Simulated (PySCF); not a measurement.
## Electronic structure of C$_{6}$H$_{6}$NO (SMILES C/C=C1C=C/1[N]C=O) (doublet) in real space

The calculation's input:

```
{"job": {"kind": "epr", "basis": "pcH-1"}, "charge": 0, "multiplicity": 2}
C      1.723859     0.881350     0.115459
C      1.502023    -0.584918     0.107739
C      0.281959    -1.124079    -0.080883
C     -0.610909    -2.163462    -0.330326
C     -1.174492    -0.919395    -0.110678
N     -2.169385    -0.170143     0.125906
C     -2.150207     1.188947     0.082542
O     -1.437657     1.881626    -0.607156
H      1.919460     1.225534     1.134036
H      0.852165     1.410823    -0.265081
H      2.600170     1.135201    -0.480403
H      2.348380    -1.229683     0.309295
H     -0.731611    -3.139761    -0.734754
H     -2.954433     1.607487     0.712137
```

Command:

```sh
OMP_NUM_THREADS=1 python probes_run.py task.json out
```

Geometry: GFN2-xTB.

The calculation used PySCF 2.14.0, density-fitted response routines, UKS B3LYP, pcH-1 on C H N O, non-relativistic, mean-field spin-orbit, GIAO.

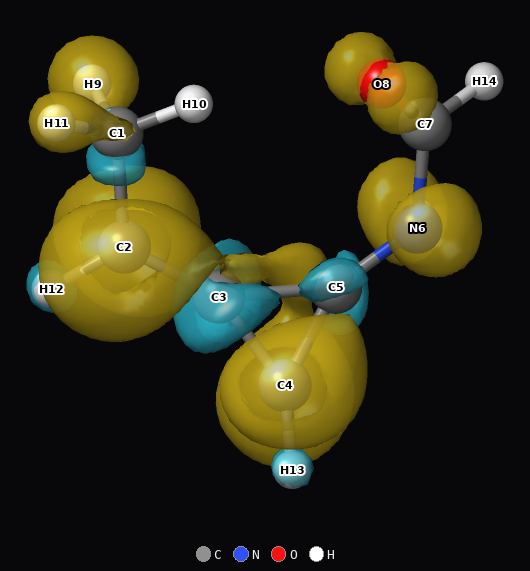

Figure 1. Isosurfaces of the spin density (α minus β) at +0.015 (yellow) and −0.015 e/Å³ (cyan), seen at a tilt.

**Describe the spin distribution.**

The unpaired spin (1 electron) lies mostly on C2 (about 0.4), C4 (about 0.3) and N6 (about 0.1), in electrons by Hirshfeld's partition.

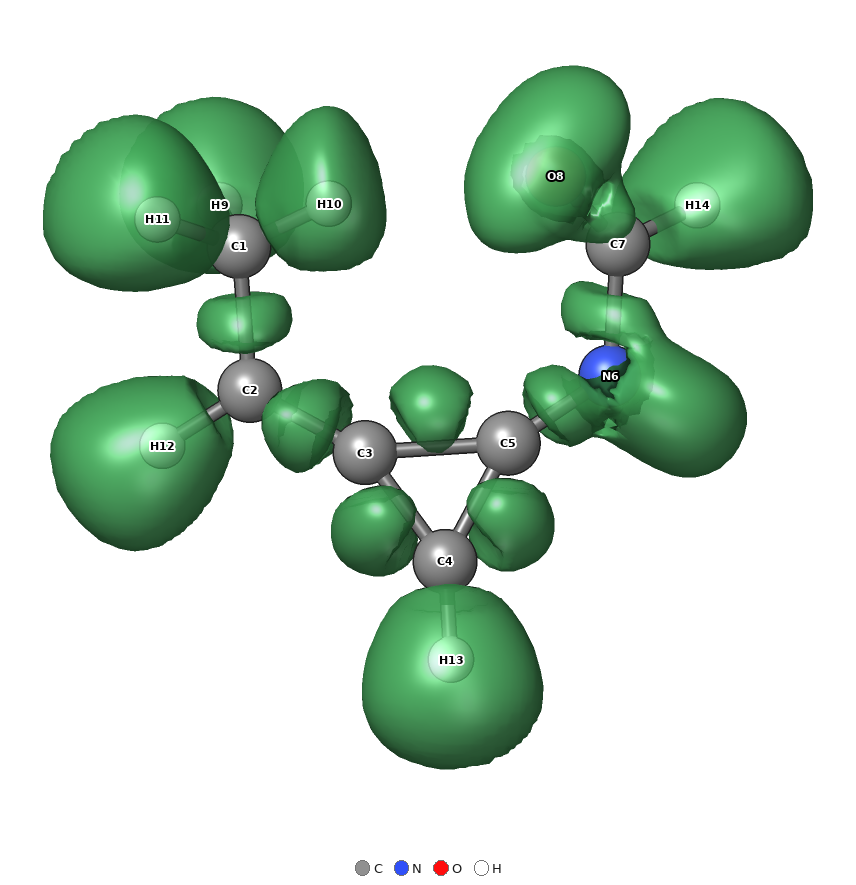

Figure 2. Isosurface of the ELF at 0.75 (green), seen across its widest extent. Only the valence region is drawn (cores and ρ < 0.01 e/Å³ removed).

**What do the ELF domains correspond to?**

At this value the surface marks out five regions between bonded C–C atoms (shared pairs), six regions around hydrogen nuclei, one region on N in which the atom's valence shell and bonds are merged and one region on O in which the atom's valence shell and bonds are merged. Profiles from the grid: C–O (1.21 Å): the ELF peaks at about 0.85 between the atoms (a multiple bond). C–N (1.27 Å): the ELF peaks at about 0.90 between the atoms: a multiple bond.

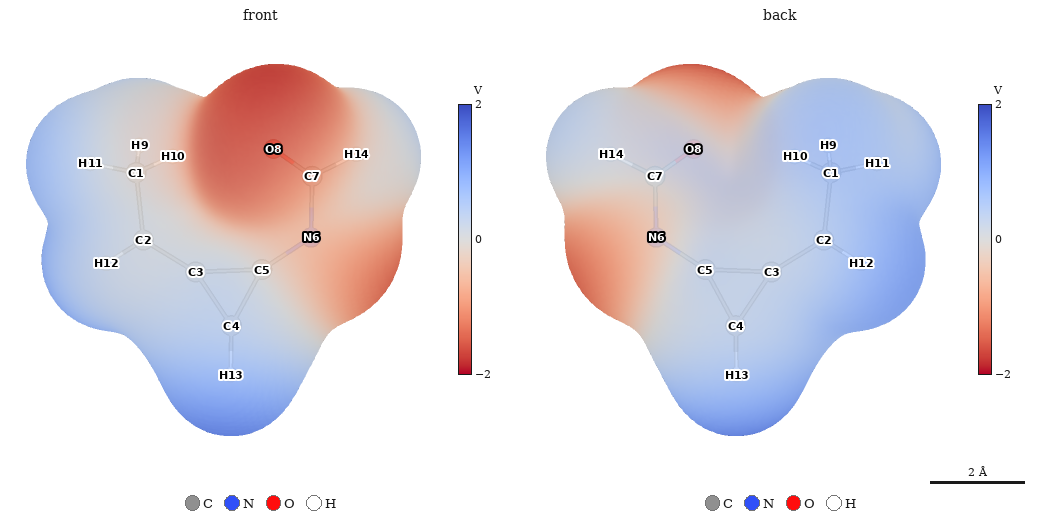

Figure 3. The electrostatic potential painted on the density surface at 0.001 e/bohr³, seen from the front and from behind; the colour scale runs from red (negative) to blue (positive).

**Describe the electrostatic potential map.**

The most negative region (about −1.7 V, or −39 kcal/mol for a unit charge) lies over O8, the most positive (about +1.4 V, or +32 kcal/mol for a unit charge) over H13. O8 is a likely acceptor of a hydrogen bond.

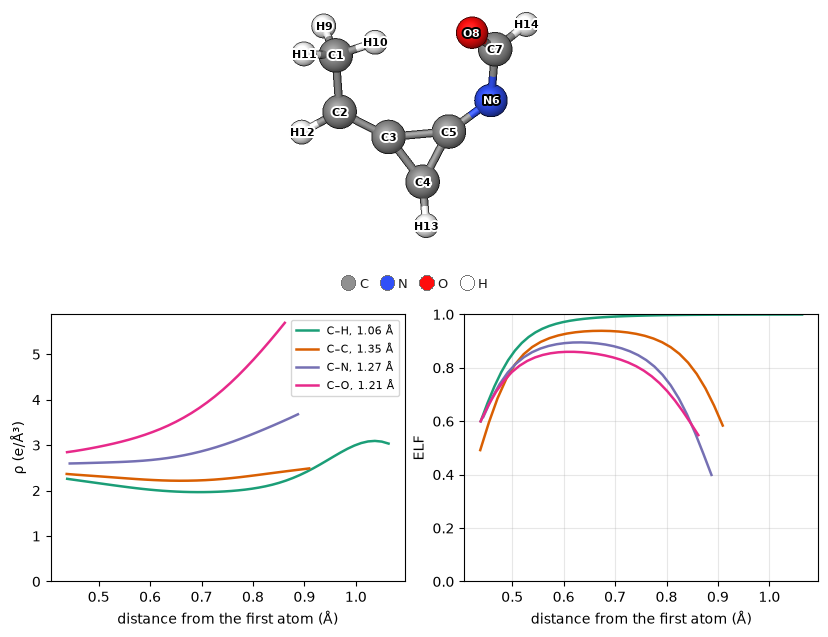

Figure 4. Electron density and ELF along straight lines between neighbouring atoms. The curves leave out the atomic cores. The structure is drawn too.

**What kind of bonding do the profiles show?**

C–H (1.06 Å): ρ is about 2.1 e/Å³ halfway; the ELF climbs to about 1 towards the hydrogen, as it does in any bond to H (an ordinary covalent bond to hydrogen).
C–C (1.35 Å): ρ is about 2.2 e/Å³ halfway; the ELF peaks at about 0.95 between the atoms; localised, covalent bonding.
C–N (1.27 Å): the density is about 2.7 e/Å³ at the midpoint; the ELF peaks at about 0.90 between the atoms; a short, multiple covalent bond.
C–O (1.21 Å): the density is about 3.3 e/Å³ at the midpoint; the ELF peaks at about 0.85 between the atoms (a short, multiple covalent bond).

The PySCF run behind this (14 atoms in its input) took 69 s (wall time) on one thread of Arm Neoverse V1, with a peak memory of 0.95 GiB. The host was shared with other jobs, which can slow a run.
